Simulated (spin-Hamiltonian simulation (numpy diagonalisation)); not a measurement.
# Zeeman diagram of a phosphorus-centred radical

Levels of a spin Hamiltonian for a phosphorus-centred radical with the field along y. Spin S = 1/2; g = 2.0040, 2.0012 and 2.0010 along x, y and z; A⊥(³¹P) = 106 MHz and A∥(³¹P) = 750 MHz.

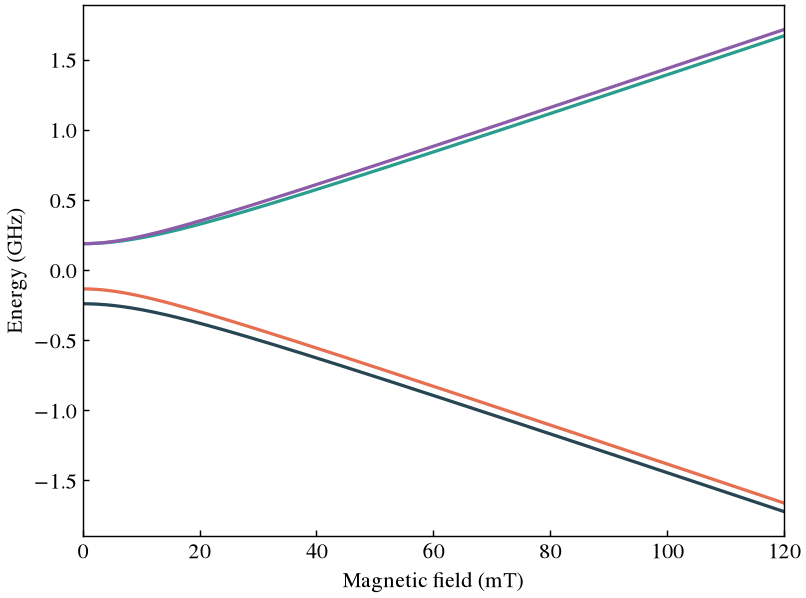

The diagram has 4 levels: 2S + 1 = 2 for the electron spin times 2I + 1 = 2 for the ³¹P nucleus. At zero field they fall into three groups between 0 and 428 MHz above the lowest. The splitting comes from the hyperfine coupling alone. Towards strong fields the slopes approach ±g μ_B/2h = ±14.0 GHz/T.

Unless a measurement is named, the values are calculated.
